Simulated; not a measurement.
# C on Cu(110): change of the work function

Wanted: Δφ(θ) for C/Cu(110), starting from the hollow site.

Method: plane-wave DFT, PBE, built-in PAW.

## Step 1: Set-up

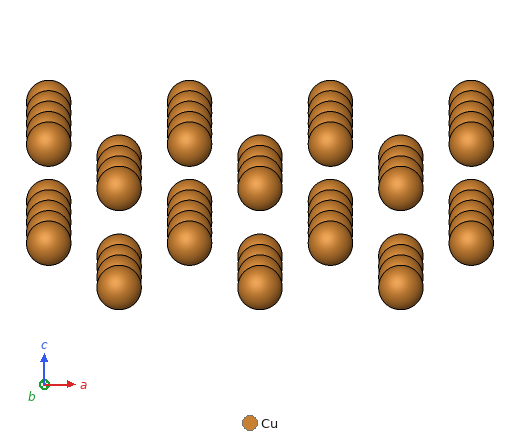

The starting structure, seen nearly edge on (copper orange). 3×4×1 cells are drawn. Some periodic images of atoms are drawn too.

The cell holds 4 atoms: 4 Cu. Its edges and angles: a = 3.610 Å, b = 2.553 Å, c = 21.829 Å, α = 90.0°, β = 90.0°, γ = 90.0°. Vacuum lies along c.

## Step 2: The clean slab

The bare slab comes first, as the zero from which every change is counted. The two lowest layers are held at bulk places and the upper ones relax. The dipole correction removes the false field that a one-sided slab makes across the periodic vacuum, so each face gets a flat vacuum level of its own.

input.yaml reads:

```yaml
crystal:
  lattice:
    - [3.61, 0.0, 0.0]
    - [0.0, 2.5526554801, 0.0]
    - [0.0, 0.0, 21.8289832201]
  atoms:
    - { symbol: Cu, position: [0.5, 0.5, 0.412295887] }
    - { symbol: Cu, position: [0.0, 0.0, 0.4707652957] }
    - { symbol: Cu, position: [0.5, 0.5, 0.5292347043] }
    - { symbol: Cu, position: [0.0, 0.0, 0.587704113] }
kpoints:
  mp_grid: { grid: [12, 12, 1] }
hamiltonian:
  xc: pbe
scf:
  occupations: { method: fermi_dirac, width: 0.1 }
  convergence: { dr2_threshold: 1.0e-08 }
efield:
  axis: 3
  dipole_correction: true
  ramp_position: 0.97
  ramp_width: 0.06
relax:
  f_tol: 0.02
  max_steps: 60
  constraints: [{ sites: [0, 1] }]
output:
  write_potential: true
  write_density: true
  volumetric_format: npy
```

Launch:

```sh
> dft run input.yaml --threads 8 --pin off --max-ram 16384MiB --backend cpu --events-out ev --progress --plain --runs-dir out
```

Numbers of over 12 decimals in the logs are rounded to 6 here.

The log of the run:

```text
Engine: dft, x86_64-unknown-linux-gnu
Pseudopotentials: kind: paw
Pseudopotential: Cu, paw, valence charge 19, recommended cutoff 420 eV (normal), Cu.paw
Functional definition: PBE
  parameter kappa = 0.804
  parameter beta = 0.066725
  exchange = pbe_x(kappa = kappa, mu = beta*pi^2/3)
  correlation = pbe_c(beta = beta)
Crystal: 4 atoms, lattice volume = 201.156 Å³
Basis set: ecut = 420 eV, 3941 PW (Γ), exchange–correlation on 50×36×300 points (8 copies of the dense FFT grid, shifted against one another)
Bands: 46, of which v1, the nominal top of the filled ones, is band 38 counted from 1 (37 counted from 0)
Symmetry: 4 space group operations
k-points: 49 of 144
Non-local potential: Cu, projectors of the file, l = 0: 3, l = 1: 2, l = 2: 3, l = 3: 1
PAW form: soft (Blöchl's): semilocal exchange-correlation on the pseudo side does not see the compensation charge
PAW one-centre angular grid: Cu, 590 points (default); XC on 64 Gauss nodes
Initial density: superposition of atomic densities (neutral atoms: chi_scale 0, normalization atom), corrected by the library's trained network
Initial wavefunctions: pseudopotential atomic-orbital guess
Functional: x = pbe(κ = 0.804, μ = 0.219515), c = pbe(β = 0.066725)
SCF iter   1: F=—  HF=-26498.839620 eV  |F-HF|=—  |Δ(HF+E_count)|=         —  Δρ=1.83e-3  dr2=3.89e-2  ethr=1.77e-3  p=0.000 e·Å  D=1.65e-13 V/Å  ΔV_dip=-0.00 eV  dr2_dipole=1.81e-9  V_vac-E_F(+/−)=4.30/4.30 eV  ⟨swp⟩=8.6  Hψ=10023  notcnv=0  defer=21
efield: sawtooth ramp at fractional position 0.9700 (set: `efield.ramp_position`, or a place that a band, a saddle search or an elastic batch's reference lends), width 0.0600; the density the first Hamiltonian is built on has a dipole p = 0.000 e·Å; the dipole correction subtracts the counter field D = 1.65e-13 V/Å, which shifts the + side's vacuum level by -0.00 eV against the − side's; the planar-averaged density in the ramp window peaks in size at 2.8e-6 e/Å³
preconditioner: auto → LDOS  [metal: Δε(μ)=0.026 eV  Ē_g=7.341 eV  σ=0.100 eV  W_gap=0.07  n_scr=38 (ndim 8)  ℏωp=17.4 eV  f_vac=0.693  D(μ)=1.55/eV (n_scr^D=8)  β→1.0]
SCF iter   2: F=—  HF=-26498.849872 eV  |F-HF|=—  |Δ(HF+E_count)|=   1.03e-2  Δρ=4.30e-3  dr2=2.76e-2  ethr=5.11e-5  p=0.000 e·Å  D=3.40e-5 V/Å  ΔV_dip=-0.00 eV  dr2_dipole=5.64e-8  V_vac-E_F(+/−)=4.39/4.39 eV  ⟨swp⟩=2.1  Hψ=4075  notcnv=0  defer=70
SCF iter   3: F=—  HF=-26498.844252 eV  |F-HF|=—  |Δ(HF+E_count)|=   5.62e-3  Δρ=8.28e-4  dr2=2.23e-3  ethr=3.63e-5  p=0.000 e·Å  D=1.32e-5 V/Å  ΔV_dip=-0.00 eV  dr2_dipole=4.17e-9  V_vac-E_F(+/−)=4.39/4.39 eV  ⟨swp⟩=2.1  Hψ=2910  notcnv=0  defer=70
SCF iter   4: F=—  HF=-26498.844461 eV  |F-HF|=—  |Δ(HF+E_count)|=   2.09e-4  Δρ=7.03e-4  dr2=8.80e-4  ethr=2.94e-6  p=0.000 e·Å  D=1.59e-5 V/Å  ΔV_dip=-0.00 eV  dr2_dipole=8.07e-10  V_vac-E_F(+/−)=4.38/4.38 eV  ⟨swp⟩=2.0  Hψ=3327  notcnv=0  defer=70
SCF iter   5: F=—  HF=-26498.844441 eV  |F-HF|=—  |Δ(HF+E_count)|=   1.94e-5  Δρ=3.29e-4  dr2=1.36e-4  ethr=1.16e-6  p=0.000 e·Å  D=8.77e-6 V/Å  ΔV_dip=-0.00 eV  dr2_dipole=4.03e-9  V_vac-E_F(+/−)=4.40/4.40 eV  ⟨swp⟩=2.0  Hψ=3374  notcnv=0  defer=70
SCF iter   6: F=—  HF=-26498.844435 eV  |F-HF|=—  |Δ(HF+E_count)|=   5.80e-6  Δρ=1.60e-4  dr2=3.83e-5  ethr=1.79e-7  p=0.000 e·Å  D=8.06e-6 V/Å  ΔV_dip=-0.00 eV  dr2_dipole=3.91e-10  V_vac-E_F(+/−)=4.40/4.40 eV  ⟨swp⟩=2.0  Hψ=3190  notcnv=0  defer=70
SCF iter   7: F=—  HF=-26498.844452 eV  |F-HF|=—  |Δ(HF+E_count)|=   1.66e-5  Δρ=3.90e-5  dr2=3.52e-6  ethr=5.04e-8  p=0.000 e·Å  D=5.04e-6 V/Å  ΔV_dip=-0.00 eV  dr2_dipole=8.02e-10  V_vac-E_F(+/−)=4.40/4.40 eV  ⟨swp⟩=2.0  Hψ=3148  notcnv=0  defer=70
SCF iter   8: F=—  HF=-26498.844410 eV  |F-HF|=—  |Δ(HF+E_count)|=   4.25e-5  Δρ=2.98e-5  dr2=1.11e-6  ethr=4.63e-9  p=0.000 e·Å  D=4.47e-6 V/Å  ΔV_dip=-0.00 eV  dr2_dipole=1.51e-9  V_vac-E_F(+/−)=4.41/4.41 eV  ⟨swp⟩=2.1  Hψ=3322  notcnv=0  defer=70
SCF iter   9: F=—  HF=-26498.844409 eV  |F-HF|=—  |Δ(HF+E_count)|=   5.06e-7  Δρ=6.35e-6  dr2=4.65e-8  ethr=1.46e-9  p=0.000 e·Å  D=4.82e-8 V/Å  ΔV_dip=-0.00 eV  dr2_dipole=3.90e-10  V_vac-E_F(+/−)=4.41/4.41 eV  ⟨swp⟩=2.0  Hψ=3183  notcnv=0  defer=70
SCF iter  10: F=—  HF=-26498.844410 eV  |F-HF|=—  |Δ(HF+E_count)|=   6.09e-7  Δρ=7.32e-6  dr2=7.28e-8  ethr=1.32e-11  p=0.000 e·Å  D=1.52e-6 V/Å  ΔV_dip=-0.00 eV  dr2_dipole=1.44e-10  V_vac-E_F(+/−)=4.41/4.41 eV  ⟨swp⟩=9.8  Hψ=15591  notcnv=0
SCF iter  11: F=—  HF=-26498.844410 eV  |F-HF|=—  |Δ(HF+E_count)|=   3.22e-8  Δρ=4.38e-6  dr2=2.57e-8  ethr=6.12e-11  p=-0.000 e·Å  D=-3.90e-7 V/Å  ΔV_dip=0.00 eV  dr2_dipole=9.38e-11  V_vac-E_F(+/−)=4.41/4.41 eV  ⟨swp⟩=2.0  Hψ=3419  notcnv=0  defer=61
SCF iter  12: F=-26498.844410 eV  HF=-26498.844410 eV  |F-HF|=4.70e-9  |Δ(HF+E_count)|=   3.59e-8  Δρ=7.67e-7  dr2=8.87e-10  ethr=1.32e-11  p=0.000 e·Å  D=9.63e-8 V/Å  ΔV_dip=-0.00 eV  dr2_dipole=1.46e-12  V_vac-E_F(+/−)=4.41/4.41 eV  ⟨swp⟩=8.8  Hψ=13778  notcnv=0
SCF 1 converged in 12 iterations: F = -26498.844410 eV  dr2 = 8.87e-10
  greatest PAW one-centre occupation: 1.000 electrons in one spin orbital (limit 2), on the Cu atom at site 0 (counted from 0), in its partial waves of l = 0
relax step   1: F+E_penalty+E_count = -26498.84440968 eV  Δ(F+E_penalty+E_count) = +0.000e0 eV  max|allowed force component| = 4.337e-1 eV/Å  Δτ_max = 0.0000 Å  (12 SCF iters, accepted)
Initial density: handed on by an earlier stage of this run
Initial wavefunctions: those handed on with the density
iter 1 solved again at ethr=2.74e-6 eV; its pass at ethr=3.10e-3 eV (dr2=2.08e-3 eV) is discarded
SCF iter   1: F=—  HF=-26498.856502 eV  |F-HF|=—  |Δ(HF+E_count)|=         —  Δρ=1.47e-3  dr2=2.03e-3  ethr=2.74e-6  p=0.000 e·Å  D=2.87e-7 V/Å  ΔV_dip=-0.00 eV  dr2_dipole=7.89e-6  V_vac-E_F(+/−)=4.41/4.41 eV  ⟨swp⟩=2.4  Hψ=7328  notcnv=0  defer=69
efield: sawtooth ramp at fractional position 0.9700 (set: `efield.ramp_position`, or a place that a band, a saddle search or an elastic batch's reference lends), width 0.0600; the density the first Hamiltonian is built on has a dipole p = 0.000 e·Å; the dipole correction subtracts the counter field D = 2.87e-7 V/Å, which shifts the + side's vacuum level by -0.00 eV against the − side's; the planar-averaged density in the ramp window peaks in size at 3.4e-6 e/Å³
preconditioner: auto → LDOS  [metal: Δε(μ)=0.060 eV  Ē_g=7.457 eV  σ=0.100 eV  W_gap=0.15  n_scr=38 (ndim 8)  ℏωp=17.4 eV  f_vac=0.692  D(μ)=1.63/eV (n_scr^D=8)  β→1.0]
[...]
SCF iter   6: F=—  HF=-26498.855709 eV  |F-HF|=—  |Δ(HF+E_count)|=   6.73e-7  Δρ=1.18e-5  dr2=4.45e-7  ethr=1.14e-8  p=-0.000 e·Å  D=-4.32e-5 V/Å  ΔV_dip=0.00 eV  dr2_dipole=9.53e-8  V_vac-E_F(+/−)=4.42/4.41 eV  ⟨swp⟩=2.0  Hψ=3175  notcnv=0  defer=69
SCF iter   7: F=—  HF=-26498.855710 eV  |F-HF|=—  |Δ(HF+E_count)|=   8.11e-7  Δρ=1.42e-5  dr2=2.36e-7  ethr=5.86e-10  p=-0.000 e·Å  D=-2.57e-5 V/Å  ΔV_dip=0.00 eV  dr2_dipole=4.44e-10  V_vac-E_F(+/−)=4.41/4.41 eV  ⟨swp⟩=3.6  Hψ=4527  notcnv=0  defer=69
SCF iter   8: F=—  HF=-26498.855710 eV  |F-HF|=—  |Δ(HF+E_count)|=   6.53e-8  Δρ=3.89e-6  dr2=2.55e-8  ethr=3.11e-10  p=-0.000 e·Å  D=-1.95e-5 V/Å  ΔV_dip=0.00 eV  dr2_dipole=2.54e-11  V_vac-E_F(+/−)=4.41/4.41 eV  ⟨swp⟩=2.0  Hψ=3159  notcnv=0  defer=69
SCF iter   9: F=-26498.855710 eV  HF=-26498.855710 eV  |F-HF|=7.00e-9  |Δ(HF+E_count)|=   5.22e-8  Δρ=1.91e-6  dr2=7.74e-9  ethr=1.32e-11  p=-0.000 e·Å  D=-1.52e-5 V/Å  ΔV_dip=0.00 eV  dr2_dipole=1.49e-10  V_vac-E_F(+/−)=4.41/4.41 eV  ⟨swp⟩=9.0  Hψ=14732  notcnv=0
SCF 2 converged in 9 iterations: F = -26498.855710 eV  dr2 = 7.74e-9
relax step   2: F+E_penalty+E_count = -26498.85571010 eV  Δ(F+E_penalty+E_count) = -1.130e-2 eV  max|allowed force component| = 3.031e-1 eV/Å  Δτ_max = 0.0205 Å  (9 SCF iters, accepted)
SCF iter   1: F=—  HF=-26498.870325 eV  |F-HF|=—  |Δ(HF+E_count)|=         —  Δρ=3.28e-3  dr2=1.04e-2  ethr=1.38e-4  p=-0.000 e·Å  D=-1.53e-5 V/Å  ΔV_dip=0.00 eV  dr2_dipole=6.45e-5  V_vac-E_F(+/−)=4.42/4.42 eV  ⟨swp⟩=4.6  Hψ=5913  notcnv=0  defer=69
efield: sawtooth ramp at fractional position 0.9700 (set: `efield.ramp_position`, or a place that a band, a saddle search or an elastic batch's reference lends), width 0.0600; the density the first Hamiltonian is built on has a dipole p = -0.000 e·Å; the dipole correction subtracts the counter field D = -1.53e-5 V/Å, which shifts the + side's vacuum level by +0.00 eV against the − side's; the planar-averaged density in the ramp window peaks in size at 5.0e-6 e/Å³
preconditioner: auto → LDOS  [metal: Δε(μ)=0.062 eV  Ē_g=7.466 eV  σ=0.100 eV  W_gap=0.15  n_scr=38 (ndim 8)  ℏωp=17.4 eV  f_vac=0.693  D(μ)=1.60/eV (n_scr^D=8)  β→1.0]
SCF iter   2: F=—  HF=-26498.867858 eV  |F-HF|=—  |Δ(HF+E_count)|=   2.47e-3  Δρ=2.53e-3  dr2=9.92e-3  ethr=1.36e-5  p=-0.001 e·Å  D=-6.25e-4 V/Å  ΔV_dip=0.01 eV  dr2_dipole=2.97e-4  V_vac-E_F(+/−)=4.46/4.44 eV  ⟨swp⟩=2.0  Hψ=4766  notcnv=0  defer=67
SCF iter   3: F=—  HF=-26498.868109 eV  |F-HF|=—  |Δ(HF+E_count)|=   2.50e-4  Δρ=2.95e-3  dr2=1.06e-2  ethr=1.31e-5  p=0.001 e·Å  D=4.83e-4 V/Å  ΔV_dip=-0.01 eV  dr2_dipole=3.94e-5  V_vac-E_F(+/−)=4.42/4.43 eV  ⟨swp⟩=2.0  Hψ=4201  notcnv=0  defer=67
SCF iter   4: F=—  HF=-26498.866900 eV  |F-HF|=—  |Δ(HF+E_count)|=   1.21e-3  Δρ=1.88e-3  dr2=4.37e-3  ethr=1.31e-5  p=0.000 e·Å  D=2.41e-4 V/Å  ΔV_dip=-0.01 eV  dr2_dipole=1.68e-5  V_vac-E_F(+/−)=4.42/4.43 eV  ⟨swp⟩=1.0  Hψ=2189  notcnv=0  defer=67
SCF iter   5: F=—  HF=-26498.866141 eV  |F-HF|=—  |Δ(HF+E_count)|=   7.59e-4  Δρ=4.79e-4  dr2=2.67e-4  ethr=5.75e-6  p=-0.000 e·Å  D=-1.94e-4 V/Å  ΔV_dip=0.00 eV  dr2_dipole=4.24e-7  V_vac-E_F(+/−)=4.43/4.43 eV  ⟨swp⟩=2.0  Hψ=3232  notcnv=0  defer=67
SCF iter   6: F=—  HF=-26498.866080 eV  |F-HF|=—  |Δ(HF+E_count)|=   6.05e-5  Δρ=6.53e-5  dr2=7.23e-6  ethr=3.51e-7  p=-0.000 e·Å  D=-2.68e-4 V/Å  ΔV_dip=0.01 eV  dr2_dipole=2.93e-7  V_vac-E_F(+/−)=4.43/4.43 eV  ⟨swp⟩=2.0  Hψ=3246  notcnv=0  defer=67
SCF iter   7: F=—  HF=-26498.866019 eV  |F-HF|=—  |Δ(HF+E_count)|=   6.10e-5  Δρ=3.49e-5  dr2=2.80e-6  ethr=9.52e-9  p=-0.000 e·Å  D=-3.00e-4 V/Å  ΔV_dip=0.01 eV  dr2_dipole=3.05e-7  V_vac-E_F(+/−)=4.43/4.43 eV  ⟨swp⟩=2.0  Hψ=3994  notcnv=0  defer=67
SCF iter   8: F=—  HF=-26498.866020 eV  |F-HF|=—  |Δ(HF+E_count)|=   3.36e-7  Δρ=3.28e-5  dr2=1.56e-6  ethr=3.69e-9  p=-0.000 e·Å  D=-3.00e-4 V/Å  ΔV_dip=0.01 eV  dr2_dipole=7.27e-8  V_vac-E_F(+/−)=4.43/4.43 eV  ⟨swp⟩=2.0  Hψ=3106  notcnv=0  defer=67
SCF iter   9: F=—  HF=-26498.866020 eV  |F-HF|=—  |Δ(HF+E_count)|=   3.68e-8  Δρ=5.54e-6  dr2=1.37e-7  ethr=2.06e-9  p=-0.000 e·Å  D=-3.03e-4 V/Å  ΔV_dip=0.01 eV  dr2_dipole=2.28e-8  V_vac-E_F(+/−)=4.43/4.43 eV  ⟨swp⟩=2.0  Hψ=3039  notcnv=0  defer=67
SCF iter  10: F=-26498.866020 eV  HF=-26498.866020 eV  |F-HF|=6.28e-8  |Δ(HF+E_count)|=   1.36e-7  Δρ=1.69e-6  dr2=5.92e-9  ethr=1.32e-11  p=-0.000 e·Å  D=-3.04e-4 V/Å  ΔV_dip=0.01 eV  dr2_dipole=2.58e-10  V_vac-E_F(+/−)=4.43/4.43 eV  ⟨swp⟩=7.8  Hψ=15795  notcnv=0
SCF 3 converged in 10 iterations: F = -26498.866020 eV  dr2 = 5.92e-9
relax step   3: F+E_penalty+E_count = -26498.86601991 eV  Δ(F+E_penalty+E_count) = -1.031e-2 eV  max|allowed force component| = 6.178e-3 eV/Å  Δτ_max = 0.0556 Å  (10 SCF iters, accepted)
NSCF: frozen V_eff on 49 k-points
the search or the solves at the SCF's close seem to have found levels that the self-consistency loop had missed (the run counts 1). By its estimate they hold under 1e-12 electrons; where the run keeps them, the occupations were computed again with them
WARN: The input density's exchange-correlation potential varies sharply where the density is thin. Do not read a vacuum level from v_tot or v_xc, or from such a field of the output density. On a cell that repeats whose density bears no net charge and no dipole along the vacuum's axis use v_es (v_loc + v_h of the components); under efield.dipole_correction with no amplitude use v_es + v_field, which holds any external [...]
SCF converged after 10 iterations
Free energy (F): -26498.866020 eV
Harris-Foulkes:  -26498.866020 eV  (|F-HF|=6.28e-8)
Internal energy: -26498.813342 eV  (E = F + TS)
E sigma→0 (E₀):  -26498.839681 eV
Entropy (-TS):   -0.052678 eV (-13.170 meV/atom)
Fermi energy:    0.599702 eV
Dipole field:    D = -0.000325 V/Å  (p = -0.000362 e·Å, saw-weighted, corrected)
Work function:   Φ+ = 4.4340 eV   Φ− = 4.4269 eV
Levels:          The Fermi level and band energies are counted from a zero that moves with the ramp; work functions are not
--- Per-component energies (eV) ---
  E_band       = -2645.086874
  E_kinetic    = 1197.356168
  E_local      = -139158.538188  (includes V_loc(G=0)·N_el)
  E_nonlocal   = 1570.109890
  E_hartree    = 68014.072570
  E_xc         = -353.452586
  E_vxc        = -455.672865  (∫ρ·V_xc dr)
  E_paw        = -6661.783575  (= ΣΔE_a)
  E_vpaw       = -1826.478685  (= ΣTr[D̂ρ^β])
  E_aug_tail   = 0.001113  (compensation charges beyond the density's cutoff)
  E_efield     = 0.000000  (sawtooth field / dipole correction)
  E_vefield    = 0.000260  (∫n·V_field dr)
  E_ewald      = 48893.421266
  E_smearing   = -0.052678  (= −TS)
  E_closure    = 0.000000  (closes the sum)
  Σ components = -26498.866020   (vs F -26498.866020, Δ=0.00e0)
--- Forces (eV/Å), atoms counted from 1 ---
  atom   1  Cu     0.00000000     0.00000000     0.39489463
  atom   2  Cu     0.00000000     0.00000000    -0.39547061
  atom   3  Cu     0.00000000     0.00000000     0.00617844
  atom   4  Cu     0.00000000     0.00000000    -0.00556463
  max |Σ_I F_I| component: 3.78e-5 eV/Å
--- Band table (eV; the first three rows and the last of 49) ---
  k-point 0: bands = [... 34 lower, -1.1118, -0.9747, -0.9585, -0.7847, -0.0266, 2.7061, 3.7012, 4.5938, ... 4 higher]
  k-point 1: bands = [... 34 lower, -1.0342, -1.0075, -0.8924, -0.8681, 0.1231, 2.8767, 4.0118, 4.7516, ... 4 higher]
  k-point 2: bands = [... 34 lower, -1.0976, -1.0026, -0.9500, -0.8175, 0.5503, 3.3665, 4.8493, 5.2218, ... 4 higher]
  k-point 48: bands = [... 34 lower, -0.8274, -0.7855, 1.2466, 1.2826, 4.3491, 4.4451, 4.8089, 4.8495, ... 4 higher]
--- Relaxed structure (3 steps of the walk, 3 accepted, 0 SCFs on fresh bases) ---
  F+E_penalty+E_count = -26498.86601991 eV   max|allowed force component| = 6.178e-3 eV/Å
  atoms:
    - { symbol: Cu, position: [0.5, 0.5, 0.412296] }
    - { symbol: Cu, position: [0.0, 0.0, 0.4707652957] }
    - { symbol: Cu, position: [0.5, 0.5, 0.532718] }
    - { symbol: Cu, position: [0.0, 0.0, 0.586149] }
```

Run time: 8.6 s. Hardware: 8 threads of Intel Xeon 6975P-C (Granite Rapids), shared host; peak memory 0.89 GiB; 64 s of CPU time.

The steps of the relaxation:

| step | energy less that of the first step (eV) | largest force component (eV/Å) |
| --- | --- | --- |
| 1 | 0.0000 | 0.4337 |
| 2 | -0.0113 | 0.3031 |
| 3 | -0.0216 | 0.0062 |

Forces are held to the 4 operations that the run works with; a distortion that breaks them can't arise in this run.

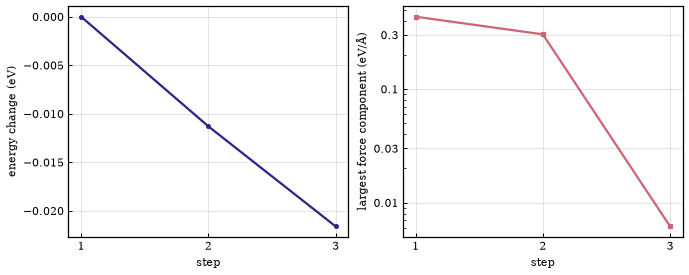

Energy and largest force along the relaxation.

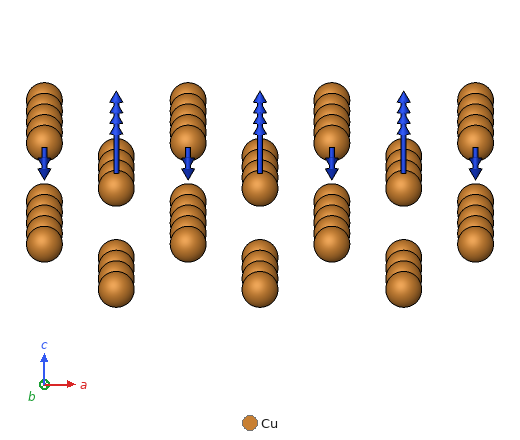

Displacements in the relaxation, exaggerated; the longest in the cell stands for 0.08 Å. 3×4×1 cells are drawn. Some periodic images of atoms are drawn too.

The atoms that moved most (Å):

| atom | dx | dy | dz | length |
| --- | --- | --- | --- | --- |
| Cu3 | 0.000 | 0.000 | 0.076 | 0.076 |
| Cu4 | 0.000 | 0.000 | -0.034 | 0.034 |

The relaxed structure:

```cif
data_structure
_symmetry_space_group_name_H-M 'P 1'
_symmetry_Int_Tables_number 1
_cell_length_a 3.6100
_cell_length_b 2.5527
_cell_length_c 21.8290
_cell_angle_alpha 90.000
_cell_angle_beta 90.000
_cell_angle_gamma 90.000
_cell_volume 201.16
loop_
_atom_site_label
_atom_site_type_symbol
_atom_site_fract_x
_atom_site_fract_y
_atom_site_fract_z
_atom_site_occupancy
Cu1 Cu 0.50000 0.50000 0.41230 1
Cu2 Cu 0.00000 0.00000 0.47077 1
Cu3 Cu 0.50000 0.50000 0.53272 1
Cu4 Cu 0.00000 0.00000 0.58615 1
```

Numbers from this step:

- energy at zero smearing: -26498.8397 eV
- work function, upper face: 4.434 eV
- dipole along the normal: -3.62e-4 e·Å

Running mean over 1.276 Å of the planar mean; the ramp of the sawtooth is left out. The electron's electrostatic potential energy less the Fermi level by z:

| z (Å) | electron's electrostatic potential energy less the Fermi level (eV) |
| --- | --- |
| 3 | 4.43 |
| 4 | 4.43 |
| 5 | 4.43 |
| 6 | 4.40 |
| 7 | 4.17 |
| 8 | 0.975 |
| 9 | -7.52 |
| 10 | -8.65 |
| 11 | -8.19 |
| 12 | -9.65 |
| 13 | -6.67 |
| 14 | 2.39 |
| 15 | 4.28 |
| 16 | 4.42 |
| 17 | 4.43 |
| 18 | 4.43 |

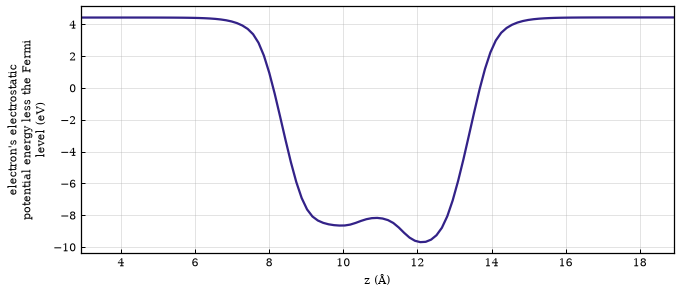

Electron's electrostatic potential energy less the Fermi level against z.

The relaxation took 3 steps and lowered the energy by 0.022 eV; the largest force on the free atoms ends at 0.0062 eV/Å.

The work function of the upper face is 4.43 eV.

(Part 1 of 4 ends here.)

[Logs are printed without paths, hosts, clocks, repeated set-up lines and the standing remarks that a program may print on its own settings, such as how far it seeks lower states.]

[Hosts, paths, dates, database ids (printed as entryN), source tags and the programs' standing remarks are cut or masked in the printed files.]

[Maps of the electrostatic potential energy from the program leave out the sawtooth potential of an applied field or a dipole correction, so their vacuum need not be flat; planar profiles and work functions include it.]
